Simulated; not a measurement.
**Sn2Ru: what a guessed cell relaxes into**

Where does this trial cell of Sn2Ru go when cell and atoms are let free?

Computed with an electronic-structure code (DFT PBE, scalar-relativistic, plane waves, PAW, unless a step's input says otherwise).

**1. The system as given**

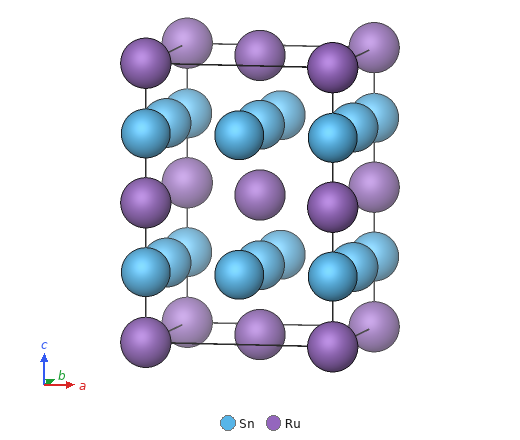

The starting structure, seen slightly off an axis (tin blue, ruthenium purple). Atoms on the faces are drawn again on the opposite ones. The cell drawn here is the conventional one.

Coordinates:

```xyz
6
Lattice="-2.9459 2.9459 4.3187 2.9459 -2.9459 4.3187 2.9459 2.9459 -4.3187" Properties=species:S:1:pos:R:3 pbc="T T T"
Sn    0.0000    0.0000    2.1727
Sn    0.0000    0.0000    6.4647
Sn    0.0000    2.9459    2.1594
Sn    2.9459    0.0000    2.1594
Ru    0.0000    0.0000    4.3187
Ru    0.0000    0.0000    0.0000
```

The cell is invented: random cell by space group and Wyckoff sites (I4/mmm, No. 139). Its size is a rough estimate.

**2. A first look at the guess**

Input file input.yaml:

```yaml
crystal:
  lattice:
    - [-2.94586372, 2.94586372, 4.3187077]
    - [2.94586372, -2.94586372, 4.3187077]
    - [2.94586372, 2.94586372, -4.3187077]
  atoms:
    - { symbol: Sn, position: [0.2515481, 0.2515481, 0.0] }
    - { symbol: Sn, position: [0.7484519, 0.7484519, 0.0] }
    - { symbol: Sn, position: [0.75, 0.25, 0.5] }
    - { symbol: Sn, position: [0.25, 0.75, 0.5] }
    - { symbol: Ru, position: [0.5, 0.5, 0.0] }
    - { symbol: Ru, position: [0.0, 0.0, 0.0] }
basis:
  ecutwfc: 420
kpoints:
  mp_grid: { grid: [4, 4, 4] }
hamiltonian:
  xc: pbe
scf:
  occupations: { method: gaussian, width: 0.1 }
  lower_state_search: "off"
output:
  forces: true
  stress: true
  eigenvalues: true
```

The run is started by

```console
> dft run input.yaml --threads 1 --pin off --max-ram 2560MiB --backend cpu --events-out ev --progress --plain --runs-dir out
```

Standard output, cut to the lines that bear on the results:

```text
Warning: RAYON_NUM_THREADS=1 ignored (pool sized by the plan → 1); use --threads N
[...]
Pseudopotentials: kind: paw
Pseudopotential: Sn, paw, valence charge 14, recommended cutoff 420 eV (normal), Sn.paw
Pseudopotential: Ru, paw, valence charge 16, recommended cutoff 420 eV (normal), Ru.paw
Functional definition: PBE
[...]
Crystal: 6 atoms, lattice volume = 149.913 Å³
Basis set: ecut = 420 eV, 2911 PW (Γ), exchange–correlation on 90×90×90 points (8 copies of the dense FFT grid, shifted against one another)
Bands: 53, of which v1, the nominal top of the filled ones, is band 44 counted from 1 (43 counted from 0)
Symmetry: 16 space group operations
Space group: I4/mmm (ITA 139), of the structure as read, at distance tolerance 5.3e-5 Å
[...]
SCF converged after 8 iterations
Free energy (F): -35841.145066 eV
[...]
E sigma→0 (E₀):  -35841.122628 eV
Entropy (-TS):   -0.044877 eV (-7.479 meV/atom)
Fermi energy:    11.295682 eV
[...]
--- Forces (eV/Å), atoms counted from 1 ---
  atom   1  Sn     0.00000000    -0.00000000    -1.08316380
  atom   2  Sn     0.00000000     0.00000000     1.08316380
  atom   3  Sn     0.00000000    -0.00000000     0.00000000
  atom   4  Sn     0.00000000    -0.00000000     0.00000000
  atom   5  Ru     0.00000000     0.00000000    -0.00000000
  atom   6  Ru    -0.00000000     0.00000000    -0.00000000
[...]
--- Stress (GPa, compression-positive) ---
        1.660918      -0.000000      -0.000000
       -0.000000       1.660918      -0.000000
        0.000000      -0.000000      79.273003
  P = ⅓ Tr σ = 27.5316 GPa (275.316 kbar)
--- Band table (eV; the first three rows and the last of 13) ---
[...]
```

Run time: 2.3 s. Hardware: 1 thread of AMD EPYC 9R45 (Zen 5), shared host; peak memory 0.48 GiB.

The probe gives pressure 27.5 GPa, largest force 1.08 eV/Å, gap on this mesh none (metal). A guess like this is first relaxed loosely on the coarse mesh.

(Part 1 of 3 ends here.)
